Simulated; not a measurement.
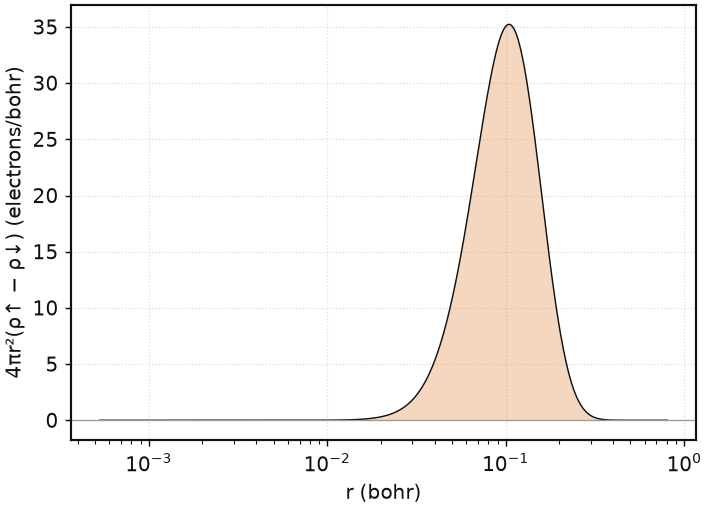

The Am⁷³⁺ ion; electrons: [Ar] 3d4 (high spin). The calculation used the in-house radial solver at this level: scalar-relativistic Kohn-Sham, r2SCAN, spin-polarised, spherical densities, finite nucleus.

The plot shows the radial spin density.

**Read the plot.**

The curve integrates to 4 unpaired electrons, held by 3d (+4). Its largest value, 35.2 electrons/bohr, lies near r = 0.10 bohr. Regions of the opposite sign are negligible.

Cost: the run behind this needed 0.13 s on one thread (processor not recorded).
